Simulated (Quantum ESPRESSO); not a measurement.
## NaTb$_{2}$Sc$_{2}$FeO$_{9}$: relaxation of cell and atoms

NaTb$_{2}$Sc$_{2}$FeO$_{9}$ (C2/m, 15 atoms in the cell), computed with Kohn-Sham DFT of a periodic cell, PBE, SSSP 1.3 efficiency PBE, spin-polarised (Quantum ESPRESSO 7.5).

The structure was built on a prototype by a generator; it need not be a known phase. The run did not end well.

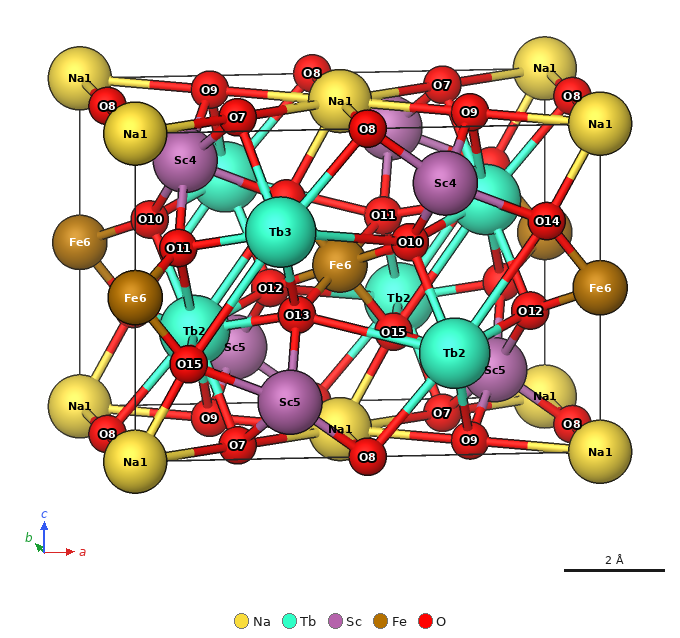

**Figure 1.** The structure (ball-and-stick view of the cell 2 times as large as that of the calculation, set on its symmetry axes, seen slightly off an axis; atoms are numbered from 1 in the order of the input). An atom can appear more than once, as a periodic image.

**What the run reported**

```tsv
quantity	value
outcome	not converged
space group (tolerance 0.01 Å)	C2/m (12)
electrons treated	139
free energy	−33231.1884 eV
Fermi energy	10.335 eV
gap on the k-point mesh	none (metallic)
net moment of the cell	12.07 μB
integrated absolute moment	13.43 μB
hardware	4 threads of Arm Neoverse V2, 24 GiB of memory available, shared host
wall time	52 min (CPU time 3.5 h)
peak memory	5.4 GiB
```

**Diagnosis**

The run did not converge. Its last values are not results. Notes on the run: eigenvalues not converged; negative rho. Points of doubt noted for this run: coarse mesh.

**Input file**
```
&CONTROL
  calculation = 'vc-relax'
  prefix = 'pwscf'
  outdir = './tmp'
  pseudo_dir = './pseudo'
  tprnfor = .true.
  tstress = .true.
  disk_io = 'low'
  nstep = 40
  forc_conv_thr = 0.0004
  etot_conv_thr = 1d-05
/
&SYSTEM
  ibrav = 0
  nat = 15
  ntyp = 5
  ecutwfc = 64
  ecutrho = 782
  nbnd = 91
  occupations = 'smearing'
  smearing = 'fd'
  degauss = 0.00367493
  nspin = 2
  starting_magnetization(1) = 0
  starting_magnetization(2) = 0.3158
  starting_magnetization(3) = 0
  starting_magnetization(4) = 0.1875
  starting_magnetization(5) = 0
/
&ELECTRONS
  conv_thr = 3d-09
  electron_maxstep = 120
  mixing_beta = 0.3
/
&IONS
  ion_dynamics = 'bfgs'
/
&CELL
  cell_dynamics = 'bfgs'
  press = 0
  press_conv_thr = 0.3
/
ATOMIC_SPECIES
Na    22.9898 na_pbe_v1.5.uspp.F.UPF
Tb   158.9254 Tb.paw.z_19.atompaw.wentzcovitch.v1.2.upf
Sc    44.9559 Sc_ONCV_PBE-1.0.oncvpsp.upf
Fe    55.8450 Fe.pbe-spn-kjpaw_psl.0.2.1.UPF
O     15.9990 O.pbe-n-kjpaw_psl.0.1.UPF
CELL_PARAMETERS angstrom
   4.7946700000   -2.7691600000   -0.0012800000
   4.7946700000    2.7691600000   -0.0012800000
  -0.1412300000    0.0000000000    6.7691000000
ATOMIC_POSITIONS crystal
Na     0.0000000000    0.0000000000    0.0000000000
Tb     0.6870500000    0.6870500000    0.3097300000
Tb     0.3129500000    0.3129500000    0.6902700000
Sc     0.6670300000    0.6670300000    0.8290900000
Sc     0.3329700000    0.3329700000    0.1709100000
Fe     0.0000000000    0.0000000000    0.5000000000
O      0.0000000000    0.5000000000    0.0000000000
O      0.5000000000    0.5000000000    0.0000000000
O      0.5000000000    0.0000000000    0.0000000000
O      0.3633300000    0.8795900000    0.6067700000
O      0.8795900000    0.3633300000    0.6067700000
O      0.6366700000    0.1204100000    0.3932300000
O      0.1204100000    0.6366700000    0.3932300000
O      0.8850000000    0.8850000000    0.7066400000
O      0.1150000000    0.1150000000    0.2933600000
K_POINTS automatic
4 4 3 0 0 0
```

Launch command:
```bash
OMP_NUM_THREADS=1 mpirun -n 4 pw.x -nk 2 -in pw.in > pw.out
```

**The program's output**
```
This program is part of the open-source Quantum ESPRESSO suite
     for quantum simulation of materials; please cite
         "P. Giannozzi et al., J. Phys.:Condens. Matter 21 395502 (2009);
         "P. Giannozzi et al., J. Phys.:Condens. Matter 29 465901 (2017);
         "P. Giannozzi et al., J. Chem. Phys. 152 154105 (2020);
          URL
     in publications or presentations arising from this work. More details at

     file Tb.paw.z_19.atompaw.wentzcovitch.v1.2.upf: wavefunction(s)  6S 0P 5D 0D 4F 0F renormalized
     file Fe.pbe-spn-kjpaw_psl.0.2.1.UPF: wavefunction(s)  3D renormalized
     file O.pbe-n-kjpaw_psl.0.1.UPF: wavefunction(s)  2P renormalized
     Message from routine setup:
     using ibrav=0 with symmetry is DISCOURAGED, use correct ibrav instead

     K-points division:     npool     =       2
     Subspace diagonalization in iterative solution of the eigenvalue problem:
     a serial algorithm will be used

     --------------------
     sticks:   dense  smooth     PW     G-vecs:    dense   smooth      PW
     Min        2950     972    273               223961    41964    6256
     Max        2953     973    274               223962    41965    6259
     Sum        5903    1945    547               447923    83929   12515

     Using Slab Decomposition

     bravais-lattice index     =            0
     lattice parameter (alat)  =      10.4632  a.u.
     unit-cell volume          =    1213.0030 (a.u.)^3
     number of atoms/cell      =           15
     number of atomic types    =            5
     number of electrons       =       139.00
     number of Kohn-Sham states=           91
     kinetic-energy cutoff     =      64.0000  Ry
     charge density cutoff     =     782.0000  Ry
     scf convergence threshold =      3.0E-09
     mixing beta               =       0.3000
     number of iterations used =            8  plain     mixing
     energy convergence thresh.=      1.0E-05
     force convergence thresh. =      4.0E-04
     press convergence thresh. =      3.0E-01
     Exchange-correlation= SLA  PW   PBX  PBC
                           (   1   4   3   4   0   0   0)
     nstep                     =           40

     celldm(1)=  10.463199  celldm(2)=   0.000000  celldm(3)=   0.000000
     celldm(4)=   0.000000  celldm(5)=   0.000000  celldm(6)=   0.000000

     crystal axes: (cart. coord. in units of alat)
               a(1) = (   0.865951  -0.500129  -0.000231 )
               a(2) = (   0.865951   0.500129  -0.000231 )
               a(3) = (  -0.025507   0.000000   1.222546 )

     reciprocal axes: (cart. coord. in units 2 pi/alat)
               b(1) = (  0.577403 -0.999741  0.012047 )
               b(2) = (  0.577403  0.999741  0.012047 )
               b(3) = (  0.000218  0.000000  0.817969 )

     PseudoPot. # 1 for Na read from file:
     na_pbe_v1.5.uspp.F.UPF
     Pseudo is Ultrasoft, Zval =  9.0
     Generated by new atomic code, or converted to UPF format
     Using radial grid of  819 points,  5 beta functions with:
                l(1) =   0
                l(2) =   0
                l(3) =   1
                l(4) =   1
                l(5) =   2
     Q(r) pseudized with  8 coefficients,  rinner =    1.250   1.250   1.250
                                                       1.250   1.250

     PseudoPot. # 2 for Tb read from file:
     Tb.paw.z_19.atompaw.wentzcovitch.v1.2.upf
     Pseudo is Projector augmented-wave + core cor, Zval = 19.0
     Generated using ATOMPAW code
     Shape of augmentation charge: BESSEL
     Using radial grid of 1111 points,  8 beta functions with:
                l(1) =   0
                l(2) =   0
                l(3) =   1
                l(4) =   1
                l(5) =   2
                l(6) =   2
                l(7) =   3
                l(8) =   3
     Q(r) pseudized with 0 coefficients

     PseudoPot. # 3 for Sc read from file:
     Sc_ONCV_PBE-1.0.oncvpsp.upf
     Pseudo is Norm-conserving, Zval = 11.0
     Generated using ONCVPSP code by D. R. Hamann
     Using radial grid of 1662 points,  6 beta functions with:
                l(1) =   0
                l(2) =   0
                l(3) =   1
                l(4) =   1
                l(5) =   2
                l(6) =   2

     PseudoPot. # 4 for Fe read from file:
     Fe.pbe-spn-kjpaw_psl.0.2.1.UPF
     Pseudo is Projector augmented-wave + core cor, Zval = 16.0
     Generated using "atomic" code by A. Dal Corso  v.5.0.99 svn rev. 10869
     Shape of augmentation charge: PSQ
     Using radial grid of 1191 points,  6 beta functions with:
                l(1) =   0
                l(2) =   0
                l(3) =   1
                l(4) =   1
                l(5) =   2
                l(6) =   2
     Q(r) pseudized with 0 coefficients

     PseudoPot. # 5 for O  read from file:
     O.pbe-n-kjpaw_psl.0.1.UPF
     Pseudo is Projector augmented-wave + core cor, Zval =  6.0
     Generated using "atomic" code by A. Dal Corso  v.5.0.99 svn rev. 10869
     Shape of augmentation charge: BESSEL
     Using radial grid of 1095 points,  4 beta functions with:
                l(1) =   0
                l(2) =   0
                l(3) =   1
                l(4) =   1
     Q(r) pseudized with 0 coefficients

     atomic species   valence    mass     pseudopotential
     Na                9.00    22.98980     Na( 1.00)
     Tb               19.00   158.92540     Tb( 1.00)
     Sc               11.00    44.95590     Sc( 1.00)
     Fe               16.00    55.84500     Fe( 1.00)
     O                 6.00    15.99900     O ( 1.00)

     Starting magnetic structure
     atomic species   magnetization
     Na              0.000
     Tb              0.316
     Sc              0.000
     Fe              0.188
     O               0.000

      4 Sym. Ops., with inversion, found

   Cartesian axes

     site n.     atom                  positions (alat units)
         1        Na     tau(   1) = (   0.0000000   0.0000000   0.0000000  )
         2        Tb     tau(   2) = (   1.1820024   0.0000000   0.3783416  )
         3        Tb     tau(   3) = (   0.5243917  -0.0000000   0.8437424  )
         4        Sc     tau(   4) = (   1.1340824  -0.0000000   1.0132925  )
         5        Sc     tau(   5) = (   0.5723117  -0.0000000   0.2087914  )
         6        Fe     tau(   6) = (  -0.0127536   0.0000000   0.6112732  )
         7        O      tau(   7) = (   0.4329753   0.2500647  -0.0001156  )
         8        O      tau(   8) = (   0.8659506   0.0000000  -0.0002312  )
         9        O      tau(   9) = (   0.4329753  -0.2500647  -0.0001156  )
        10        O      tau(  10) = (   1.0608304   0.2581968   0.7415171  )
        11        O      tau(  11) = (   1.0608304  -0.2581968   0.7415171  )
        12        O      tau(  12) = (   0.6455637  -0.2581968   0.4805669  )
        13        O      tau(  13) = (   0.6455637   0.2581968   0.4805669  )
        14        O      tau(  14) = (   1.5147082  -0.0000000   0.8634910  )
        15        O      tau(  15) = (   0.1916859   0.0000000   0.3585930  )

     number of k points=    17  Fermi-Dirac smearing, width (Ry)=  0.0037
                       cart. coord. in units 2pi/alat
        k(    1) = (   0.0000000   0.0000000   0.0000000), wk =   0.0208333
        k(    2) = (   0.0000728   0.0000000   0.2726565), wk =   0.0416667
        k(    3) = (   0.1443508   0.2499353   0.0030117), wk =   0.0833333
        k(    4) = (   0.1444236   0.2499353   0.2756682), wk =   0.0833333
        k(    5) = (   0.1442780   0.2499353  -0.2696448), wk =   0.0833333
        k(    6) = (  -0.2887017  -0.4998706  -0.0060235), wk =   0.0416667
        k(    7) = (  -0.2886289  -0.4998706   0.2666330), wk =   0.0833333
        k(    8) = (   0.2887017   0.0000000   0.0060235), wk =   0.0416667
        k(    9) = (   0.2887745   0.0000000   0.2786799), wk =   0.0416667
        k(   10) = (   0.2886289   0.0000000  -0.2666330), wk =   0.0416667
        k(   11) = (  -0.1443508  -0.7498058  -0.0030117), wk =   0.0833333
        k(   12) = (  -0.1442780  -0.7498058   0.2696448), wk =   0.0833333
        k(   13) = (  -0.1444236  -0.7498058  -0.2756682), wk =   0.0833333
        k(   14) = (   0.0000000  -0.4998706   0.0000000), wk =   0.0416667
        k(   15) = (   0.0000728  -0.4998706   0.2726565), wk =   0.0833333
        k(   16) = (  -0.5774034   0.0000000  -0.0120469), wk =   0.0208333
        k(   17) = (  -0.5773306   0.0000000   0.2606096), wk =   0.0416667

     Dense  grid:   447923 G-vectors     FFT dimensions: (  96,  96, 120)

     Smooth grid:    83929 G-vectors     FFT dimensions: (  54,  54,  72)

     Check: negative core charge=   -0.000004
     Generating pointlists ...
     new r_m :   0.1677 (alat units)  1.7550 (a.u.) for type    1
     new r_m :   0.1738 (alat units)  1.8185 (a.u.) for type    2
     new r_m :   0.1462 (alat units)  1.5296 (a.u.) for type    3
     new r_m :   0.1341 (alat units)  1.4028 (a.u.) for type    4
     new r_m :   0.1341 (alat units)  1.4028 (a.u.) for type    5

     Initial potential from superposition of free atoms

     starting charge     138.9791, renormalised to     139.0000
     Starting wfcs are  138 randomized atomic wfcs
     Checking if some PAW data can be deallocated...

     Self-consistent Calculation

     iteration #  1     ecut=    64.00 Ry     beta= 0.30
     Davidson diagonalization with overlap
     ethr =  1.00E-02,  avg # of iterations =  2.0

     negative rho (up, down):  0.000E+00 2.668E-05

     total energy              =   -2440.35173471 Ry
     estimated scf accuracy    <       7.34731740 Ry

     total magnetization       =    15.00 Bohr mag/cell
     absolute magnetization    =    15.33 Bohr mag/cell

     iteration #  2     ecut=    64.00 Ry     beta= 0.30
     Davidson diagonalization with overlap
     ethr =  5.29E-03,  avg # of iterations =  2.0

     total energy              =   -2440.35758526 Ry
     estimated scf accuracy    <      19.23895197 Ry

     total magnetization       =    13.88 Bohr mag/cell
     absolute magnetization    =    13.94 Bohr mag/cell

     iteration #  3     ecut=    64.00 Ry     beta= 0.30
     Davidson diagonalization with overlap
     ethr =  5.29E-03,  avg # of iterations =  1.5

     total energy              =   -2438.88768750 Ry
     estimated scf accuracy    <      46.19956092 Ry

     total magnetization       =     3.31 Bohr mag/cell
     absolute magnetization    =     3.55 Bohr mag/cell

     iteration #  4     ecut=    64.00 Ry     beta= 0.30
     Davidson diagonalization with overlap
     ethr =  5.29E-03,  avg # of iterations =  1.0

     total energy              =   -2442.68815325 Ry
     estimated scf accuracy    <       4.09950772 Ry

     total magnetization       =    15.00 Bohr mag/cell
     absolute magnetization    =    15.56 Bohr mag/cell

     iteration #  5     ecut=    64.00 Ry     beta= 0.30
     Davidson diagonalization with overlap
     ethr =  2.95E-03,  avg # of iterations =  1.0

     total energy              =   -2442.59906221 Ry
     estimated scf accuracy    <       3.23762658 Ry

     total magnetization       =    15.00 Bohr mag/cell
     absolute magnetization    =    15.49 Bohr mag/cell

     iteration #  6     ecut=    64.00 Ry     beta= 0.30
     Davidson diagonalization with overlap
     ethr =  2.33E-03,  avg # of iterations =  1.0

     total energy              =   -2442.28040811 Ry
     estimated scf accuracy    <       2.61340302 Ry

     total magnetization       =    15.00 Bohr mag/cell
     absolute magnetization    =    15.33 Bohr mag/cell

     iteration #  7     ecut=    64.00 Ry     beta= 0.30
     Davidson diagonalization with overlap
     ethr =  1.88E-03,  avg # of iterations =  1.0

     total energy              =   -2442.48453666 Ry
     estimated scf accuracy    <       6.95802924 Ry

     total magnetization       =     9.97 Bohr mag/cell
     absolute magnetization    =    10.33 Bohr mag/cell

     iteration #  8     ecut=    64.00 Ry     beta= 0.30
     Davidson diagonalization with overlap
     ethr =  1.88E-03,  avg # of iterations =  1.0

     total energy              =   -2442.47270644 Ry
     estimated scf accuracy    <       3.72528570 Ry

     total magnetization       =    11.47 Bohr mag/cell
     absolute magnetization    =    11.61 Bohr mag/cell

     iteration #  9     ecut=    64.00 Ry     beta= 0.30
     Davidson diagonalization with overlap
     ethr =  1.88E-03,  avg # of iterations =  1.0

     total energy              =   -2442.48049972 Ry
     estimated scf accuracy    <       1.38551745 Ry

     total magnetization       =    13.35 Bohr mag/cell
     absolute magnetization    =    13.40 Bohr mag/cell

     iteration # 10     ecut=    64.00 Ry     beta= 0.30
     Davidson diagonalization with overlap
     ethr =  9.97E-04,  avg # of iterations =  1.0

     total energy              =   -2442.48112003 Ry
     estimated scf accuracy    <       1.69699139 Ry

     total magnetization       =    13.03 Bohr mag/cell
     absolute magnetization    =    13.08 Bohr mag/cell

[... 100 further cycles ...]
     iteration #111     ecut=    64.00 Ry     beta= 0.30
     Davidson diagonalization with overlap
     ethr =  8.90E-09,  avg # of iterations =  2.4

     total energy              =   -2442.44788283 Ry
     estimated scf accuracy    <       0.00002570 Ry

     total magnetization       =    12.02 Bohr mag/cell
     absolute magnetization    =    13.40 Bohr mag/cell

     iteration #112     ecut=    64.00 Ry     beta= 0.30
     Davidson diagonalization with overlap
     ethr =  8.90E-09,  avg # of iterations =  2.2

     total energy              =   -2442.44745126 Ry
     estimated scf accuracy    <       0.00002433 Ry

     total magnetization       =    12.03 Bohr mag/cell
     absolute magnetization    =    13.41 Bohr mag/cell

     iteration #113     ecut=    64.00 Ry     beta= 0.30
     Davidson diagonalization with overlap
     ethr =  8.90E-09,  avg # of iterations =  4.2

     total energy              =   -2442.44682855 Ry
     estimated scf accuracy    <       0.00007128 Ry

     total magnetization       =    12.07 Bohr mag/cell
     absolute magnetization    =    13.43 Bohr mag/cell

     iteration #114     ecut=    64.00 Ry     beta= 0.30
     Davidson diagonalization with overlap
     ethr =  8.90E-09,  avg # of iterations =  5.0

     total energy              =   -2442.44725739 Ry
     estimated scf accuracy    <       0.00055538 Ry

     total magnetization       =    12.09 Bohr mag/cell
     absolute magnetization    =    13.45 Bohr mag/cell

     iteration #115     ecut=    64.00 Ry     beta= 0.30
     Davidson diagonalization with overlap
     ethr =  8.90E-09,  avg # of iterations =  2.0

     total energy              =   -2442.44737601 Ry
     estimated scf accuracy    <       0.00067164 Ry

     total magnetization       =    12.09 Bohr mag/cell
     absolute magnetization    =    13.45 Bohr mag/cell

     iteration #116     ecut=    64.00 Ry     beta= 0.30
     Davidson diagonalization with overlap
     ethr =  8.90E-09,  avg # of iterations =  1.7

     total energy              =   -2442.44730365 Ry
     estimated scf accuracy    <       0.00072631 Ry

     total magnetization       =    12.09 Bohr mag/cell
     absolute magnetization    =    13.45 Bohr mag/cell

     iteration #117     ecut=    64.00 Ry     beta= 0.30
     Davidson diagonalization with overlap
     ethr =  8.90E-09,  avg # of iterations =  2.5

     total energy              =   -2442.44697480 Ry
     estimated scf accuracy    <       0.00098969 Ry

     total magnetization       =    12.09 Bohr mag/cell
     absolute magnetization    =    13.46 Bohr mag/cell

     iteration #118     ecut=    64.00 Ry     beta= 0.30
     Davidson diagonalization with overlap
     ethr =  8.90E-09,  avg # of iterations =  3.6

     total energy              =   -2442.44740931 Ry
     estimated scf accuracy    <       0.00159083 Ry

     total magnetization       =    12.09 Bohr mag/cell
     absolute magnetization    =    13.46 Bohr mag/cell

     iteration #119     ecut=    64.00 Ry     beta= 0.30
     Davidson diagonalization with overlap
     ethr =  8.90E-09,  avg # of iterations =  3.0

     total energy              =   -2442.44741204 Ry
     estimated scf accuracy    <       0.00100194 Ry

     total magnetization       =    12.08 Bohr mag/cell
     absolute magnetization    =    13.46 Bohr mag/cell

     iteration #120     ecut=    64.00 Ry     beta= 0.30
     Davidson diagonalization with overlap
     c_bands:  1 eigenvalues not converged
     ethr =  8.90E-09,  avg # of iterations =  5.5

     total energy              =   -2442.44729976 Ry
     estimated scf accuracy    <       0.00017519 Ry

     total magnetization       =    12.07 Bohr mag/cell
     absolute magnetization    =    13.43 Bohr mag/cell

     End of self-consistent calculation

     convergence NOT achieved after 120 iterations: stopping

=------------------------------------------------------------------------------=
   JOB DONE.
=------------------------------------------------------------------------------=
```
